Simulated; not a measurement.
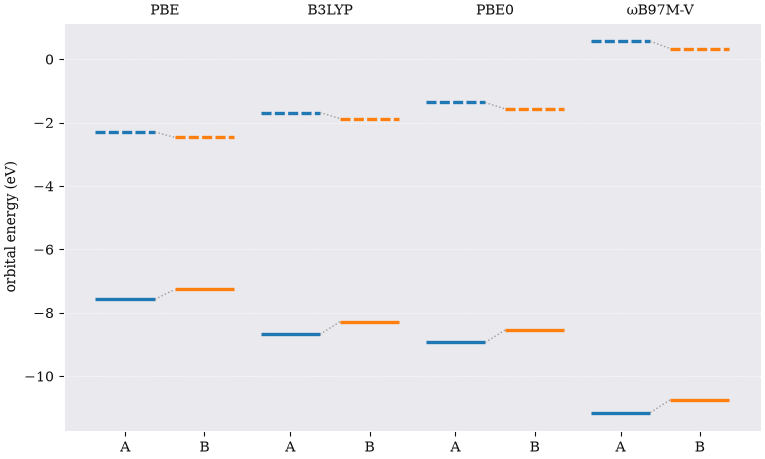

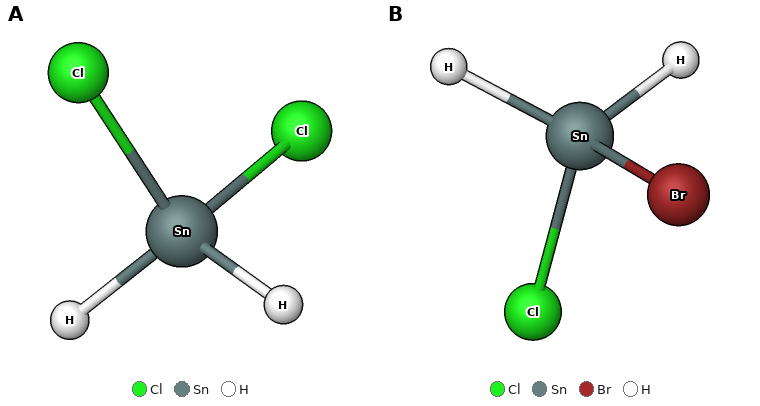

One change: A, SnH₂Cl₂ (SMILES [Cl][SnH2][Cl]), becomes B, SnH₂BrCl (SMILES [Cl][SnH2][Br]). Cl on Sn is replaced by Br. HOMO (solid) and LUMO (dashed) computed in def2-TZVPP at PBE0-D4/def2-TZVP geometries, both minima by their frequencies, gas phase. Empty levels above zero depend strongly on the basis.

> What does the change do to HOMO and LUMO?

PBE: the HOMO rises by 0.31 eV, the LUMO falls by 0.16 eV, and the separation goes from 5.28 to 4.80 eV. B3LYP: the HOMO rises by 0.40 eV, the LUMO falls by 0.19 eV, and the separation goes from 7.00 to 6.41 eV. PBE0: the HOMO rises by 0.39 eV, the LUMO falls by 0.20 eV, and the separation goes from 7.57 to 6.98 eV. ωB97M-V: the HOMO rises by 0.40 eV, the LUMO falls by 0.23 eV, and the separation goes from 11.72 to 11.08 eV.

> Do the functionals agree on the effect?

They agree on the direction for both levels; the HOMO shift lies between 0.31 and 0.40 eV and the LUMO shift between −0.23 and −0.16 eV, while the separations themselves differ by up to 6.4 eV between functionals.

Known limits of this run: core potentials past krypton; spin-orbit coupling is left out, and with Sn it can shift these values.
